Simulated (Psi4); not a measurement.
**Single-point calculation of MoH4 (part 1 of 2)**

The run: single-point calculation of MoH4, SMILES [H][Mo]([H])([H])[H]. Method and program: SCS-OMP2/def2-TZVP, RHF (Psi4 1.11).

The run did not end well. The geometry comes from this level: GFN2-xTB.

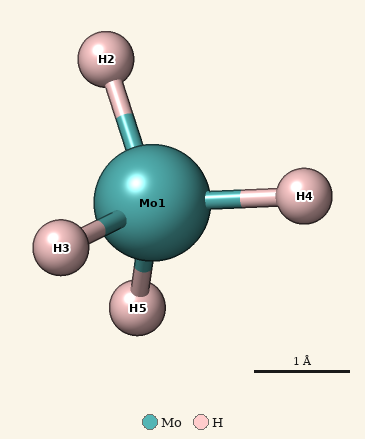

Figure 1. The structure (ball-and-stick view, seen at a tilt; atoms are numbered from 1 in the order of the input). Sticks mark near contacts. Bond lengths as drawn: H–Mo 1.67 Å.

**The input (calc.dat)**
```
memory 1600 mb

molecule {
  0 1
  Mo    -0.00234326     0.00374166    -0.00243775
  H      0.02080588    -0.03530008     3.16079371
  H      2.97350295     0.01551465    -1.07017080
  H     -1.50688651     2.59187276    -1.01914820
  H     -1.48506017    -2.57582899    -1.06901807
  units bohr
}

set basis def2-TZVP
set reference rhf
set scf_type df
set mp2_type conv

E, wfn = energy("scs-omp2", return_wfn=True)
```

Launch command:
```bash
psi4 -n 1 calc.dat calc.out
```

**The program's output**
```
Psi4 1.11 release

   => Loading Basis Set <=

    Name: DEF2-TZVP
    Role: ORBITAL
    Keyword: BASIS

    !!!  WARNING: ECP capability is in beta. Please check occupations closely.  !!!

         ---------------------------------------------------------
                                   SCF
                              RHF Reference
                        1 Threads,   1525 MiB Core
         ---------------------------------------------------------

  ==> Geometry <==

    Molecular point group: c1
    Full point group: C1

    Geometry (in Bohr), charge = 0, multiplicity = 1:

       Center              X                  Y                   Z               Mass
    ------------   -----------------  -----------------  -----------------  -----------------
         MO          -0.000116023156     0.000184964710    -0.000120694162    97.905404820000
         H            0.023033116844    -0.038856775290     3.163110765838     1.007825032230
         H            2.975730186844     0.011957954710    -1.067853744162     1.007825032230
         H           -1.504659273156     2.588316064710    -1.016831144162     1.007825032230
         H           -1.482832933156    -2.579385685290    -1.066701014162     1.007825032230

  Running in c1 symmetry.

  Rotational constants: A =      2.24478  B =      2.23909  C =      2.23772 [cm^-1]
  Rotational constants: A =  67296.66155  B =  67126.33570  C =  67085.02875 [MHz]
  Nuclear repulsion =   18.873028318452580

  Charge       = 0
  Multiplicity = 1
  Electrons    = 18
  Nalpha       = 9
  Nbeta        = 9

  ==> Algorithm <==

  SCF Algorithm Type is DF.
  DIIS enabled.
  MOM disabled.
  Fractional occupation disabled.
  Guess Type is SAD.
  Energy threshold   = 1.00e-08
  Density threshold  = 1.00e-08
  Integral threshold = 1.00e-12

  ==> Primary Basis <==

  Basis Set: DEF2-TZVP
    Blend: DEF2-TZVP
    Number of shells: 30
    Number of basis functions: 64
    Number of Cartesian functions: 70
    Spherical Harmonics?: true
    Max angular momentum: 3

  Core potential: DEF2-TZVP
    Number of shells: 4
    Number of ECP primitives: 14
    Number of ECP core electrons: 28
    Max angular momentum: 3

   => Loading Basis Set <=

    Name: (DEF2-TZVP AUX)
    Role: JKFIT
    Keyword: DF_BASIS_SCF

  ==> Integral Setup <==

  DFHelper Memory: AOs need 0.012 GiB; user supplied 1.118 GiB.
  SCF_SUBTYPE=INCORE selected. In-core MEM_DF algorithm will be used.
  Using in-core AOs.

  ==> MemDFJK: Density-Fitted J/K Matrices <==

    J tasked:                   Yes
    K tasked:                   Yes
    wK tasked:                   No
    Memory [MiB]:              1144
    Algorithm:                 Core
    Schwarz Cutoff:           1E-12
    Mask sparsity (%):       0.0000
    Fitting Condition:        1E-10

   => Auxiliary Basis Set <=

  Basis Set: (DEF2-TZVP AUX)
    Blend: DEF2-UNIVERSAL-JKFIT
    Number of shells: 73
    Number of basis functions: 327
    Number of Cartesian functions: 464
    Spherical Harmonics?: true
    Max angular momentum: 6

  Minimum eigenvalue in the overlap matrix is 1.5581711729E-02.
  Reciprocal condition number of the overlap matrix is 3.1351484851E-03.
    Using symmetric orthogonalization.

  ==> Pre-Iterations <==

  SCF Guess: Superposition of Atomic Densities via on-the-fly atomic UHF (no occupation information).

   -------------------------
    Irrep   Nso     Nmo
   -------------------------
     A         64      64
   -------------------------
    Total      64      64
   -------------------------

  ==> Iterations <==

                           Total Energy        Delta E     RMS |[F,P]|

   @DF-RHF iter SAD:   -69.21709345974804   -6.92171e+01   0.00000e+00
   @DF-RHF iter   1:   -69.57613692123071   -3.59043e-01   5.57611e-03 DIIS/ADIIS
   @DF-RHF iter   2:   -69.63388071943929   -5.77438e-02   4.02497e-03 DIIS/ADIIS
   @DF-RHF iter   3:   -69.66716181270039   -3.32811e-02   8.18890e-04 DIIS/ADIIS
   @DF-RHF iter   4:   -69.67375976336390   -6.59795e-03   4.00352e-04 DIIS/ADIIS
   @DF-RHF iter   5:   -69.67665604226293   -2.89628e-03   2.44728e-04 DIIS/ADIIS
   @DF-RHF iter   6:   -69.67788933064570   -1.23329e-03   1.56387e-04 DIIS/ADIIS
   @DF-RHF iter   7:   -69.67865161494822   -7.62284e-04   8.29667e-05 DIIS
   @DF-RHF iter   8:   -69.67891131753436   -2.59703e-04   2.87016e-05 DIIS
   @DF-RHF iter   9:   -69.67893481198031   -2.34944e-05   1.46300e-05 DIIS
   @DF-RHF iter  10:   -69.67894084890276   -6.03692e-06   9.97937e-06 DIIS
   @DF-RHF iter  11:   -69.67894326181128   -2.41291e-06   9.16766e-06 DIIS
   @DF-RHF iter  12:   -69.67894606756147   -2.80575e-06   8.69692e-06 DIIS
   @DF-RHF iter  13:   -69.67895090297986   -4.83542e-06   8.30561e-06 DIIS
   @DF-RHF iter  14:   -69.67895519540902   -4.29243e-06   8.17657e-06 DIIS
   @DF-RHF iter  15:   -69.67895957135417   -4.37595e-06   8.09895e-06 DIIS
   @DF-RHF iter  16:   -69.67897341897901   -1.38476e-05   7.80232e-06 DIIS
   @DF-RHF iter  17:   -69.67900583499448   -3.24160e-05   7.81962e-06 DIIS
   @DF-RHF iter  18:   -69.67900656487429   -7.29880e-07   7.43217e-06 DIIS
   @DF-RHF iter  19:   -69.67906620634727   -5.96415e-05   2.83386e-05 DIIS
   @DF-RHF iter  20:   -69.67906476068976    1.44566e-06   2.07080e-05 DIIS
   @DF-RHF iter  21:   -69.67908176602890   -1.70053e-05   1.70176e-05 DIIS
   @DF-RHF iter  22:   -69.67908663453916   -4.86851e-06   8.60647e-06 DIIS
   @DF-RHF iter  23:   -69.67908839619645   -1.76166e-06   1.37678e-05 DIIS
   @DF-RHF iter  24:   -69.67908869841116   -3.02215e-07   9.21730e-06 DIIS
   @DF-RHF iter  25:   -69.67908875859776   -6.01866e-08   9.14305e-06 DIIS
   @DF-RHF iter  26:   -69.67908889844080   -1.39843e-07   5.76184e-06 DIIS
   @DF-RHF iter  27:   -69.67908896214615   -6.37054e-08   3.53451e-06 DIIS
   @DF-RHF iter  28:   -69.67908900303203   -4.08859e-08   1.01223e-06 DIIS
   @DF-RHF iter  29:   -69.67908900558940   -2.55737e-09   2.85855e-07 DIIS
   @DF-RHF iter  30:   -69.67908900841921   -2.82981e-09   1.94113e-07 DIIS
   @DF-RHF iter  31:   -69.67908900858426   -1.65045e-10   2.80928e-08 DIIS
   @DF-RHF iter  32:   -69.67908900860724   -2.29790e-11   1.82774e-08 DIIS
   @DF-RHF iter  33:   -69.67908900861879   -1.15534e-11   9.95957e-09 DIIS
  Energy and wave function converged.

  ==> Post-Iterations <==

    Orbital Energies [Eh]
    ---------------------

    Doubly Occupied:

       1A     -3.100161     2A     -1.946805     3A     -1.932281
       4A     -1.932253     5A     -0.475866     6A     -0.474034
       7A     -0.473768     8A     -0.451436     9A     -0.367161

    Virtual:

      10A      0.026312    11A      0.026373    12A      0.030069
      13A      0.037471    14A      0.101849    15A      0.143240
      16A      0.143273    17A      0.153892    18A      0.272986
      19A      0.273118    20A      0.273327    21A      0.314575
      22A      0.386002    23A      0.403535    24A      0.504750
      25A      0.507509    26A      0.507656    27A      0.523371
      28A      0.574248    29A      0.577118    30A      0.577627
      31A      1.311692    32A      1.327839    33A      1.329842
      34A      1.330093    35A      1.348493    36A      1.349123
      37A      1.457065    38A      1.546011    39A      1.546657
      40A      1.548647    41A      1.589125    42A      1.595684
      43A      1.747813    44A      1.760618    45A      1.760708
      46A      1.776777    47A      1.945712    48A      1.956011
      49A      1.956986    50A      2.033205    51A      2.036112
      52A      2.037098    53A      2.043860    54A      2.056411
      55A      2.636516    56A      2.701365    57A      2.701985
      58A      2.705338    59A      3.103234    60A      3.177238
      61A      3.178117    62A      3.178401    63A     24.539627
      64A     85.748886

    Final Occupation by Irrep:
              A
    DOCC [     9 ]
    NA   [     9 ]
    NB   [     9 ]

  @DF-RHF Final Energy:   -69.67908900861879

   => Energetics <=

    Nuclear Repulsion Energy =             18.8730283184525796
    One-Electron Energy =                -154.7967025310848612
    Two-Electron Energy =                  66.2445852040134895
    Total Energy =                        -69.6790890086187886

Computation Completed

Properties will be evaluated at   0.000000,   0.000000,   0.000000 [a0]

Properties computed using the SCF density matrix

 Multipole Moments:

 ------------------------------------------------------------------------------------
     Multipole            Electronic (a.u.)      Nuclear  (a.u.)        Total (a.u.)
 ------------------------------------------------------------------------------------

 L = 1.  Multiply by 2.5417464519 to convert [e a0] to [Debye]
 Dipole X            :         -0.0143580            0.0096468           -0.0047112
 Dipole Y            :          0.0212809           -0.0153789            0.0059019
 Dipole Z            :         -0.0145416            0.0100351           -0.0045065
 Magnitude           :                                                    0.0087941

 ------------------------------------------------------------------------------------

	total time  =          1 seconds =       0.02 minutes
 MINTS: Wrapper to libmints.

   Calculation information:
      Number of threads:                 1
      Number of atoms:                   5
      Number of AO shells:              30
      Number of SO shells:              30
      Number of primitives:             44
      Number of atomic orbitals:        70
      Number of basis functions:        64

      Number of irreps:                  1
      Integral cutoff                 1.00e-12
      Number of functions per irrep: [  64 ]

 OEINTS: Overlap, kinetic, potential, dipole, and quadrupole integrals
         stored in file 35.

      Computing two-electron integrals...done
      Computed 1860689 non-zero two-electron integrals.
        Stored in file 33.

  Module OCC Options:
  ----------------------------------------------------------------------------
  ACTIVE                        => (empty)
  BASIS_RELATIVISTIC            => (empty)
  BENCH                         => (empty)
  CACHELEVEL                    => (empty)
  CCL_ENERGY                    => (empty)
  CC_MAXITER                    => (empty)
  CC_TYPE                       => (empty)
  CEPA_OS_SCALE                 => (empty)
  CEPA_SOS_SCALE                => (empty)
  CEPA_SS_SCALE                 => (empty)
  CEPA_TYPE                     => (empty)
  CI_TYPE                       => (empty)
  CUBEPROP_BASIS_FUNCTIONS      => (empty)
  CUBEPROP_FILEPATH             => (empty)
  CUBEPROP_ISOCONTOUR_THRESHOLD => (empty)
  CUBEPROP_ORBITALS             => (empty)
  CUBEPROP_TASKS                => (empty)
  CUBIC_BASIS_TOLERANCE         => (empty)
  CUBIC_BLOCK_MAX_POINTS        => (empty)
  CUBIC_GRID_OVERAGE            => (empty)
  CUBIC_GRID_SPACING            => (empty)
  CUTOFF                        => (empty)
  DDX                           => (empty)
  DEBUG                         => (empty)
  DERTYPE                       => (empty)
  DF_BASIS_CC                   => (empty)
  DIE_IF_NOT_CONVERGED          => (empty)
  DIIS_MAX_VECS                 => (empty)
  DIIS_MIN_VECS                 => (empty)
  DKH_ORDER                     => (empty)
  DOCC                          => (empty)
  DO_DIIS                       => (empty)
  DO_LEVEL_SHIFT                => (empty)
  DO_SCS                        => (empty)
  DO_SOS                        => (empty)
  E3_SCALE                      => (empty)
  EA_POLES                      => (empty)
  EKT_EA                        => (empty)
  EKT_IP                        => (empty)
  EP_EA_POLES                   => (empty)
  EP_IP_POLES                   => (empty)
  EP_MAXITER                    => (empty)
  EXTERNAL_POTENTIAL_SYMMETRY   => (empty)
```

Timing: the Psi4 run behind this (5 atoms in its input) lasted 21 s of wall time on one thread of Intel Xeon Platinum 8375C (Ice Lake). The host was shared with other jobs.
